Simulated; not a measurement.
# SrLiH3 (Pm-3m): from the cell to its phonons

How does SrLiH3 (Pm-3m) vibrate, and is this structure a minimum?

Method: DFT PBEsol, scalar-relativistic, plane waves, PAW.

### 1. Set-up

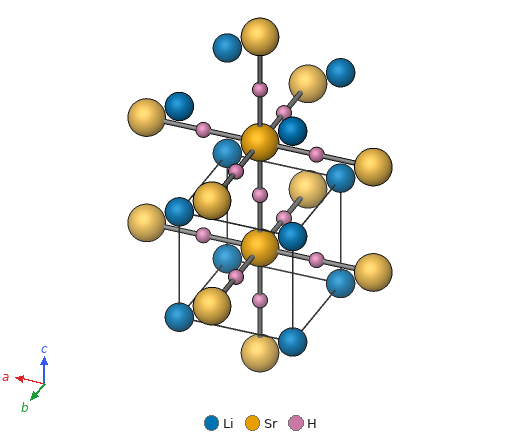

The cell as given, from a free direction (lithium blue, strontium orange, hydrogen pink). 1×1×2 cells are drawn. Some periodic images of atoms are drawn too.

### 2. Bringing the structure to rest

The cell and atoms are relaxed, since residual forces and stress would shift the frequencies.

Input file input.yaml:

```yaml
crystal:
  lattice:
    - [4.630791, 0.0, 0.0]
    - [0.0, 4.630791, 0.0]
    - [0.0, 0.0, 4.630791]
  atoms:
    - { symbol: Li, position: [0.0, 0.0, 0.0] }
    - { symbol: Sr, position: [0.5, 0.5, 0.5] }
    - { symbol: H, position: [0.0, 0.5, 0.5] }
    - { symbol: H, position: [0.5, 0.0, 0.5] }
    - { symbol: H, position: [0.5, 0.5, 0.0] }
kpoints:
  mp_grid: { grid: [6, 6, 6] }
hamiltonian:
  xc: pbesol
scf:
  occupations: { method: gaussian, width: 0.02 }
output:
  forces: true
  stress: true
  eigenvalues: true
relax:
  adjacent_minimum: "off"
  f_tol: 0.005
  max_steps: 80
  cell: { stress_tol: 0.05 }
```

On the command line:

```sh
$ dft run input.yaml --threads 4 --pin off --max-ram 7168MiB --backend cpu --events-out ev --progress --plain --runs-dir out
```

Numbers of over 12 decimals in the logs are rounded to 6 here.

Log:

```text
Engine: dft, x86_64-unknown-linux-gnu
Pseudopotentials: kind: paw
Pseudopotential: Li, paw, valence charge 3, recommended cutoff 420 eV (normal), Li.paw
Pseudopotential: Sr, paw, valence charge 10, recommended cutoff 420 eV (normal), Sr.paw
Pseudopotential: H, paw, valence charge 1, recommended cutoff 420 eV (normal), H.paw
Functional definition: PBEsol
  exchange = pbesol_x
  correlation = pbesol_c
Crystal: 5 atoms, lattice volume = 99.304 Å³
Basis set: ecut = 420 eV, 1935 PW (Γ), exchange–correlation on 64×64×64 points (8 copies of the dense FFT grid, shifted against one another)
Bands: 13, of which v1, the nominal top of the filled ones, is band 8 counted from 1 (7 counted from 0)
Symmetry: 48 space group operations
Space group: Pm-3m (ITA 221), of the structure as read, at distance tolerance 4.6e-5 Å
k-points: 20 of 216
Non-local potential: Li, projectors of the file, l = 0: 3, l = 1: 2, l = 2: 1
Non-local potential: Sr, projectors of the file, l = 0: 3, l = 1: 2, l = 2: 2
Non-local potential: H, projectors of the file, l = 0: 2, l = 1: 1
PAW form: soft (Blöchl's): semilocal exchange-correlation on the pseudo side does not see the compensation charge
PAW frozen core: Sr, regenerated for the run's functional, and the local potential with it (the file was generated under x = pbe(κ = 0.804, μ = 0.219515), c = pbe(β = 0.066725))
PAW one-centre angular grid: Li, 110 points (default); XC on 64 Gauss nodes
PAW one-centre angular grid: Sr, 110 points (default); XC on 64 Gauss nodes
PAW one-centre angular grid: H, 110 points (default); XC on 64 Gauss nodes
Initial density: superposition of atomic densities (neutral atoms: chi_scale 0, normalization atom), corrected by the library's trained network
Initial wavefunctions: pseudopotential atomic-orbital guess
Functional: x = pbesol(κ = 0.804, μ = 0.123457), c = pbesol(β = 0.046)
SCF iter   1: F=—  HF=-3742.321751 eV  |F-HF|=—  |Δ(HF+E_count)|=         —  Δρ=6.22e-3  dr2=3.79e-2  ethr=1.77e-3  ⟨swp⟩=7.8  Hψ=1975  notcnv=0
preconditioner: auto → Resta (q_TF=auto, 2.013 Å⁻¹)  ε∞=3.6  [insulator: Δε(μ)=1.593 eV  Ē_g=5.679 eV  σ=0.020 eV  W_gap=1.00  n_scr=18 (ndim 8)  ℏωp=9.1 eV  f_vac=0.000  D(μ)=0.00/eV (n_scr^D=0)  ε∞_Penn≈3.6]
SCF iter   2: F=—  HF=-3742.313371 eV  |F-HF|=—  |Δ(HF+E_count)|=   8.38e-3  Δρ=2.49e-3  dr2=7.01e-3  ethr=2.37e-4  ⟨swp⟩=2.0  Hψ=483  notcnv=0  defer=4
SCF iter   3: F=—  HF=-3742.311897 eV  |F-HF|=—  |Δ(HF+E_count)|=   1.47e-3  Δρ=2.66e-4  dr2=1.23e-4  ethr=4.38e-5  ⟨swp⟩=2.0  Hψ=377  notcnv=0  defer=20
SCF iter   4: F=—  HF=-3742.311960 eV  |F-HF|=—  |Δ(HF+E_count)|=   6.28e-5  Δρ=7.81e-5  dr2=3.98e-6  ethr=7.69e-7  ⟨swp⟩=2.5  Hψ=358  notcnv=0  defer=20
SCF iter   5: F=—  HF=-3742.311933 eV  |F-HF|=—  |Δ(HF+E_count)|=   2.71e-5  Δρ=1.80e-5  dr2=2.83e-7  ethr=2.49e-8  ⟨swp⟩=2.0  Hψ=369  notcnv=0  defer=20
SCF iter   6: F=-3742.311933 eV  HF=-3742.311933 eV  |F-HF|=6.88e-9  |Δ(HF+E_count)|=   1.43e-7  Δρ=3.86e-6  dr2=2.28e-8  ethr=6.25e-10  ⟨swp⟩=9.7  Hψ=1391  notcnv=0
SCF 1 converged in 6 iterations: F = -3742.311933 eV  dr2 = 2.28e-8
  greatest PAW one-centre occupation: 0.999 electrons in one spin orbital (limit 2), on the Li atom at site 0 (counted from 0), in its partial waves of l = 0
relax step   1: F+E_penalty+E_count = -3742.31193313 eV  Δ(F+E_penalty+E_count) = +0.000e0 eV  max|allowed force component| = 3.395e-29 eV/Å  Δτ_max = 0.0000 Å  P = -0.536 GPa  Ω = 99.304 Å³  (6 SCF iters, dr2 threshold 1.00e-7 eV, accepted)
Crystal: 5 atoms, lattice volume = 97.094 Å³
Basis set: ecut = 420 eV, 1863 PW (Γ), exchange–correlation on 64×64×64 points (8 copies of the dense FFT grid, shifted against one another)
Initial density: handed on by an earlier stage of this run
Initial wavefunctions: those handed on with the density
iter 1 solved again at ethr=1.16e-5 eV; its pass at ethr=3.10e-3 eV (dr2=1.86e-3 eV) is discarded
SCF iter   1: F=—  HF=-3742.317280 eV  |F-HF|=—  |Δ(HF+E_count)|=         —  Δρ=1.12e-3  dr2=1.86e-3  ethr=1.16e-5  ⟨swp⟩=1.9  Hψ=1938  notcnv=0
preconditioner: auto → Resta (q_TF=auto, 2.020 Å⁻¹)  ε∞=3.5  [insulator: Δε(μ)=1.694 eV  Ē_g=5.831 eV  σ=0.020 eV  W_gap=1.00  n_scr=18 (ndim 8)  ℏωp=9.2 eV  f_vac=0.000  D(μ)=0.00/eV (n_scr^D=0)  ε∞_Penn≈3.5]
SCF iter   2: F=—  HF=-3742.316857 eV  |F-HF|=—  |Δ(HF+E_count)|=   4.23e-4  Δρ=4.58e-4  dr2=4.28e-4  ethr=1.16e-5  ⟨swp⟩=1.0  Hψ=260  notcnv=0
SCF iter   3: F=—  HF=-3742.316735 eV  |F-HF|=—  |Δ(HF+E_count)|=   1.22e-4  Δρ=8.40e-5  dr2=1.49e-5  ethr=2.68e-6  ⟨swp⟩=2.0  Hψ=303  notcnv=0
SCF iter   4: F=-3742.316734 eV  HF=-3742.316734 eV  |F-HF|=5.79e-8  |Δ(HF+E_count)|=   1.12e-6  Δρ=1.38e-5  dr2=2.49e-7  ethr=3.12e-9  ⟨swp⟩=5.8  Hψ=1561  notcnv=0
SCF 2 converged in 4 iterations: F = -3742.316734 eV  dr2 = 2.49e-7
relax step   2: F+E_penalty+E_count = -3742.31673379 eV  Δ(F+E_penalty+E_count) = -4.801e-3 eV  max|allowed force component| = 4.171e-30 eV/Å  Δτ_max = 0.0000 Å  P = -0.052 GPa  Ω = 97.094 Å³  energy of the carried Pulay correction = +6.887e-4 eV  (4 SCF iters, dr2 threshold 5.00e-7 eV, accepted)
Crystal: 5 atoms, lattice volume = 96.860 Å³
iter 1 solved again at ethr=1.43e-7 eV; its pass at ethr=3.10e-3 eV (dr2=2.30e-5 eV) is discarded
SCF iter   1: F=—  HF=-3742.316876 eV  |F-HF|=—  |Δ(HF+E_count)|=         —  Δρ=1.18e-4  dr2=2.21e-5  ethr=1.43e-7  ⟨swp⟩=2.1  Hψ=1817  notcnv=0
preconditioner: auto → Resta (q_TF=auto, 2.021 Å⁻¹)  ε∞=3.5  [insulator: Δε(μ)=1.667 eV  Ē_g=5.821 eV  σ=0.020 eV  W_gap=1.00  n_scr=18 (ndim 8)  ℏωp=9.2 eV  f_vac=0.000  D(μ)=0.00/eV (n_scr^D=0)  ε∞_Penn≈3.5]
SCF iter   2: F=—  HF=-3742.316845 eV  |F-HF|=—  |Δ(HF+E_count)|=   3.03e-5  Δρ=4.77e-5  dr2=5.43e-6  ethr=1.38e-7  ⟨swp⟩=1.0  Hψ=260  notcnv=0
SCF iter   3: F=—  HF=-3742.316845 eV  |F-HF|=—  |Δ(HF+E_count)|=   6.39e-7  Δρ=9.62e-6  dr2=2.41e-7  ethr=3.40e-8  ⟨swp⟩=1.9  Hψ=301  notcnv=0
SCF iter   4: F=-3742.316845 eV  HF=-3742.316845 eV  |F-HF|=9.50e-10  |Δ(HF+E_count)|=   3.57e-8  Δρ=1.77e-6  dr2=4.39e-9  ethr=4.31e-11  ⟨swp⟩=4.0  Hψ=1105  notcnv=0
SCF 3 converged in 4 iterations: F = -3742.316845 eV  dr2 = 4.39e-9
relax step   3: F+E_penalty+E_count = -3742.31684479 eV  Δ(F+E_penalty+E_count) = -1.110e-4 eV  max|allowed force component| = 1.629e-30 eV/Å  Δτ_max = 0.0000 Å  P = +0.002 GPa  Ω = 96.860 Å³  energy of the carried Pulay correction = +7.626e-4 eV  (4 SCF iters, dr2 threshold 6.89e-9 eV, accepted)
Initial wavefunctions: pseudopotential atomic-orbital guess (no wavefunctions were taken with the density)
iter 1 solved again at ethr=1.83e-7 eV; its pass at ethr=3.10e-3 eV (dr2=2.94e-5 eV) is discarded
SCF iter   1: F=—  HF=-3742.316113 eV  |F-HF|=—  |Δ(HF+E_count)|=         —  Δρ=4.30e-5  dr2=2.06e-7  ethr=1.83e-7  ⟨swp⟩=4.2  Hψ=2821  notcnv=0
preconditioner: auto → Resta (q_TF=auto, 2.021 Å⁻¹)  ε∞=3.5  [insulator: Δε(μ)=1.664 eV  Ē_g=5.819 eV  σ=0.020 eV  W_gap=1.00  n_scr=18 (ndim 8)  ℏωp=9.2 eV  f_vac=0.000  D(μ)=0.00/eV (n_scr^D=0)  ε∞_Penn≈3.5]
SCF iter   2: F=—  HF=-3742.316090 eV  |F-HF|=—  |Δ(HF+E_count)|=   2.29e-5  Δρ=2.20e-5  dr2=4.77e-8  ethr=1.28e-9  ⟨swp⟩=2.0  Hψ=420  notcnv=0
SCF iter   3: F=—  HF=-3742.316090 eV  |F-HF|=—  |Δ(HF+E_count)|=   4.19e-7  Δρ=1.41e-6  dr2=3.61e-10  ethr=2.98e-10  ⟨swp⟩=2.0  Hψ=320  notcnv=0
SCF iter   4: F=-3742.316090 eV  HF=-3742.316090 eV  |F-HF|=5.91e-12  |Δ(HF+E_count)|=   2.06e-9  Δρ=1.39e-7  dr2=3.10e-11  ethr=1.00e-12  ⟨swp⟩=6.8  Hψ=1172  notcnv=0
SCF 4 converged in 4 iterations: F = -3742.316090 eV  dr2 = 3.10e-11
relax step   4: F+E_penalty+E_count = -3742.31609009 eV  Δ(F+E_penalty+E_count) = +7.547e-4 eV  max|allowed force component| = 5.055e-30 eV/Å  Δτ_max = 0.0000 Å  P = -0.005 GPa  Ω = 96.860 Å³  stress off target by 4.98e-3 GPa  SCF on the basis re-selected at this cell (its energy is not comparable with the rows above)  (4 SCF iters)
basis re-selected at this cell: Δ(F+E_penalty+E_count) = +7.547e-4 eV, ΔP = -0.007 GPa vs the last step (what re-selecting the basis moved, of the pressure what is left beyond the Pulay correction that the steps carried, after the strain that the cell walked since its last selection, with what the two solves' SCF thresholds leave and, on support functions, any second-order correction that the steps lacked; it is no m [...]
SCF converged after 4 iterations
Free energy (F): -3742.316090 eV
Harris-Foulkes:  -3742.316090 eV  (|F-HF|=5.91e-12)
Internal energy: -3742.316090 eV  (E = F + TS)
E sigma→0 (E₀):  -3742.316090 eV
Fermi energy:    1.560866 eV
--- Per-component energies (eV) ---
  E_band       = -243.608422
  E_kinetic    = 305.123328
  E_local      = -1029.271253  (includes V_loc(G=0)·N_el)
  E_nonlocal   = 174.396526
  E_hartree    = 284.475589
  E_xc         = -207.231200
  E_vxc        = -207.706146  (∫ρ·V_xc dr)
  E_paw        = -2665.373116  (= ΣΔE_a)
  E_vpaw       = -55.098700  (= ΣTr[D̂ρ^β])
  E_aug_tail   = -0.003344  (compensation charges beyond the density's cutoff)
  E_ewald      = -604.566967
  E_core_change = 0.134347  (= ΣΔE_core)
  E_smearing   = -0.000000  (= −TS)
  E_closure    = 0.000000  (closes the sum)
  Σ components = -3742.316090   (vs F -3742.316090, Δ=0.00e0)
--- Forces (eV/Å), atoms counted from 1 ---
  atom   1  Li     0.00000000     0.00000000    -0.00000000
  atom   2  Sr     0.00000000    -0.00000000     0.00000000
  atom   3  H      0.00000000     0.00000000    -0.00000000
  atom   4  H      0.00000000    -0.00000000    -0.00000000
  atom   5  H     -0.00000000    -0.00000000     0.00000000
  max |Σ_I F_I| component: 6.28e-30 eV/Å
--- Stress (GPa, compression-positive) ---
       -0.004984      -0.000000       0.000000
       -0.000000      -0.004984      -0.000000
        0.000000      -0.000000      -0.004984
  P = ⅓ Tr σ = -0.0050 GPa (-0.050 kbar)
--- Band table (eV; the first three rows and the last of 20) ---
  k-point 0: bands = [... 4 lower, -14.1345, -2.5208, -0.2760, -0.2760, 5.8719, 5.8719, 5.8719, 6.0188, ... 1 higher]
  k-point 1: bands = [... 4 lower, -14.1330, -2.3349, -0.2409, -0.2081, 4.9764, 5.6973, 5.6973, 6.7627, ... 1 higher]
  k-point 2: bands = [... 4 lower, -14.1302, -1.9098, -0.1685, -0.1486, 4.5404, 5.3997, 5.3997, 6.9868, ... 1 higher]
  k-point 19: bands = [... 4 lower, -14.2440, 0.7289, 0.7289, 0.7289, 2.9947, 2.9947, 2.9947, 5.1763, ... 1 higher]
--- Relaxed structure (3 steps of the walk, 3 accepted, 1 SCFs on fresh bases) ---
  F+E_penalty+E_count = -3742.31609009 eV   max|allowed force component| = 5.055e-30 eV/Å   (the final SCF, on the basis selected at the relaxed cell)
  cell:  # Å, volume = 96.8600 Å³
    - [4.592489, 0, 0]
    - [0, 4.592489, 0]
    - [0, 0, 4.592489]
  atoms:
    - { symbol: Li, position: [0, 0, 0] }
    - { symbol: Sr, position: [0.5, 0.5, 0.5] }
    - { symbol: H, position: [0, 0.5, 0.5] }
    - { symbol: H, position: [0.5, 0, 0.5] }
    - { symbol: H, position: [0.5, 0.5, 0] }
```

The job ended after 3.5 s (4 threads of AMD EPYC 9R45, shared host; peak memory 0.42 GiB).

Step by step:

| step | energy less that of the first step (eV) | largest force component (eV/Å) | pressure (GPa) | volume (Å³) |
| --- | --- | --- | --- | --- |
| 1 | 0.0000 | 0.0000 | -0.54 | 99.30 |
| 2 | -0.0048 | 0.0000 | -0.05 | 97.09 |
| 3 | -0.0049 | 0.0000 | 0.00 | 96.86 |
| 4* | -0.0042 | 0.0000 | 0.00 | 96.86 |

Relaxation steps marked * repeat the geometry before them on a plane-wave basis chosen anew for their cell, so energy and pressure can jump there.

The run keeps the 48 symmetry operations that it works with, so distortions that break them were not tested.

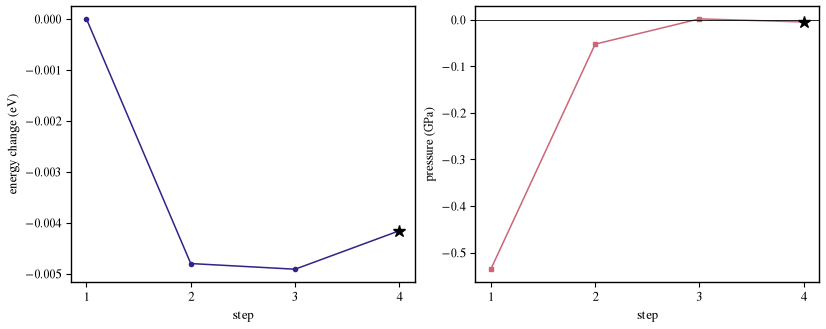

Energy and pressure along the relaxation. Stars mark steps on a basis chosen anew.

| conventional cell, symmetrised | before | after | change |
| --- | --- | --- | --- |
| a (Å) | 4.631 | 4.592 | -0.8 % |
| b (Å) | 4.631 | 4.592 | -0.8 % |
| c (Å) | 4.631 | 4.592 | -0.8 % |
| volume (Å³/atom) | 19.86 | 19.37 | -2.5 % |

The relaxed structure:

```cif
data_structure
_symmetry_space_group_name_H-M 'P 1'
_symmetry_Int_Tables_number 1
_cell_length_a 4.5925
_cell_length_b 4.5925
_cell_length_c 4.5925
_cell_angle_alpha 90.000
_cell_angle_beta 90.000
_cell_angle_gamma 90.000
_cell_volume 96.86
loop_
_atom_site_label
_atom_site_type_symbol
_atom_site_fract_x
_atom_site_fract_y
_atom_site_fract_z
_atom_site_occupancy
Li1 Li 0.00000 0.00000 0.00000 1
Sr2 Sr 0.50000 0.50000 0.50000 1
H3 H 0.00000 0.50000 0.50000 1
H4 H 0.50000 0.00000 0.50000 1
H5 H 0.50000 0.50000 0.00000 1
```

Numbers from this step:

```yaml
pressure: -0.004984 GPa
gap_on_the_k_mesh: 1.664 eV
volume_per_atom: 19.37 Å³
direct_gap_on_mesh: 2.118 eV
```

In this step the volume went from 19.86 to 19.37 Å³/atom.

### 3. Tight relaxation

Phonons need a cell at rest on their own settings, so the relaxation is repeated with tight tolerances on forces and stress on the k mesh and occupations of the first response run.

Input file input.yaml:

```yaml
crystal:
  lattice:
    - [4.592489, 0.0, 0.0]
    - [0.0, 4.592489, 0.0]
    - [0.0, 0.0, 4.592489]
  atoms:
    - { symbol: Li, position: [0.0, 0.0, 0.0] }
    - { symbol: Sr, position: [0.5, 0.5, 0.5] }
    - { symbol: H, position: [0.0, 0.5, 0.5] }
    - { symbol: H, position: [0.5, 0.0, 0.5] }
    - { symbol: H, position: [0.5, 0.5, 0.0] }
kpoints:
  mp_grid: { grid: [6, 6, 6] }
hamiltonian:
  xc: pbesol
scf:
  occupations: { method: fixed }
output:
  forces: true
  stress: true
  eigenvalues: true
  write_density: true
  write_potential: true
  elf: true
  volumetric_format: npy
relax:
  adjacent_minimum: "off"
  f_tol: 0.001
  max_steps: 60
  cell: { stress_tol: 0.01 }
```

Log:

```text
[...]
Crystal: 5 atoms, lattice volume = 96.860 Å³
Basis set: ecut = 420 eV, 1863 PW (Γ), exchange–correlation on 64×64×64 points (8 copies of the dense FFT grid, shifted against one another)
Bands: 13, of which v1, the nominal top of the filled ones, is band 8 counted from 1 (7 counted from 0)
Symmetry: 48 space group operations
[...]
k-points: 20 of 216
[...]
--- Relaxed structure (1 steps of the walk, 1 accepted, 1 SCFs on fresh bases) ---
[...]
cell:  # Å, volume = 96.8600 Å³
    - [4.592489, 0.0, 0.0]
    - [0.0, 4.592489, 0.0]
    - [0.0, 0.0, 4.592489]
  atoms:
    - { symbol: Li, position: [0.0, 0.0, 0.0] }
    - { symbol: Sr, position: [0.500000, 0.500000, 0.500000] }
    - { symbol: H, position: [0.0, 0.500000, 0.500000] }
    - { symbol: H, position: [0.500000, 0.0, 0.500000] }
    - { symbol: H, position: [0.500000, 0.500000, 0.0] }
[key lines of the parts left out:]
SCF converged after 6 iterations
Free energy (F): -3742.316090 eV
Fermi energy:    0.728934 eV
P = ⅓ Tr σ = -0.0050 GPa (-0.050 kbar)
```

Elapsed: 1.9 s, on 4 threads; peak memory 0.42 GiB; 2.2 s of CPU time.

Little changed from the start: no atom moved by 0.005 Å and no cell edge by 0.1 %.

Numbers from this step:

* pressure: -0.004985 GPa

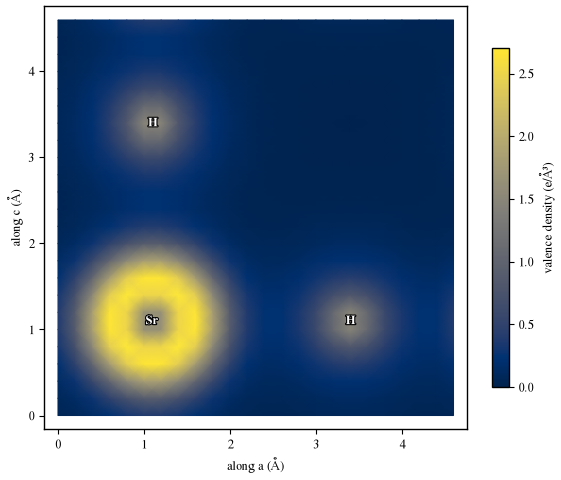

Valence density in the ac plane at fractional y = 0.500, with atoms of Sr and H within 0.2 Å of it. It is the smooth field of the valence electrons, not physical close to the nuclei. The map starts off the cell's origin, so that atoms lie inside it.

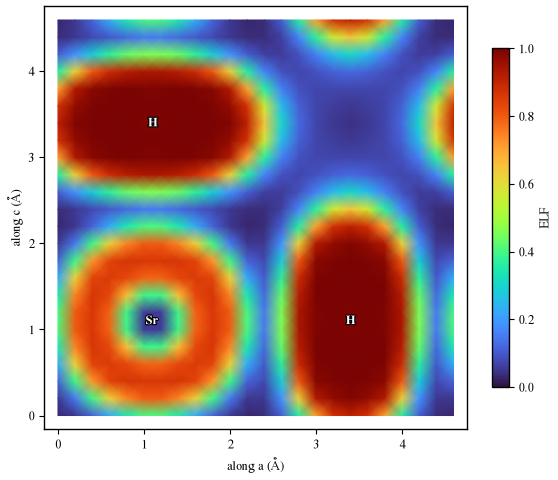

ELF in the ac plane at fractional y = 0.500, with atoms of Sr and H within 0.2 Å of it. It is the smooth field of the valence electrons, not physical close to the nuclei. The map starts off the cell's origin, so that atoms lie inside it.

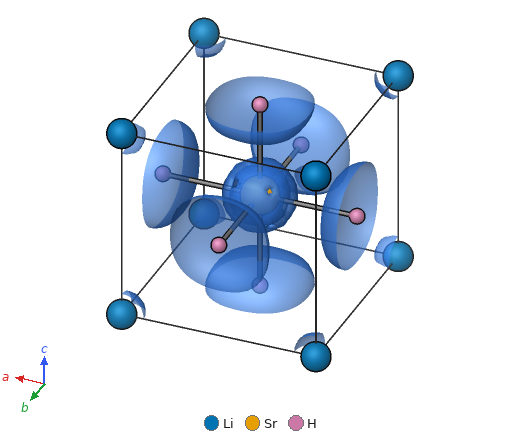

Surface of ELF = 0.85.

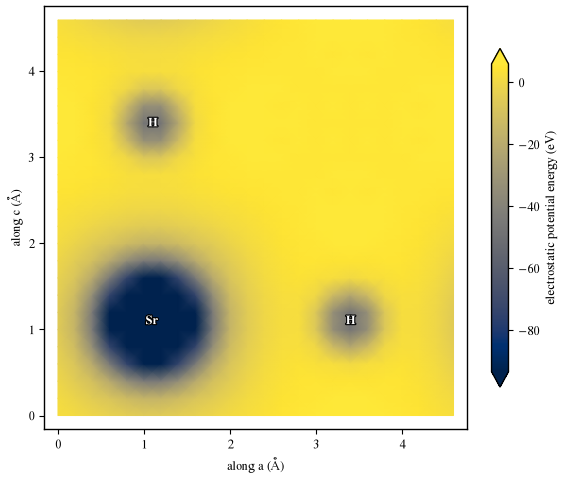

Electrostatic potential energy in the ac plane at fractional y = 0.500, with atoms of Sr and H within 0.2 Å of it. With pseudopotentials it is smooth inside the atoms' cores, unlike the true potential. The map starts off the cell's origin, so that atoms lie inside it.

The forces vanish by symmetry and the pressure is -0.005 GPa, within the tolerances set. The cell now holds 19.37 Å³/atom.

(Continued in part 2 of 3.)

[Logs are printed without paths, hosts, clocks, repeated set-up lines and the standing remarks that a program may print on its own settings, such as how far it seeks lower states.]

[Hosts, paths, dates, database ids (printed as entryN), source tags and the programs' standing remarks are cut or masked in the printed files.]
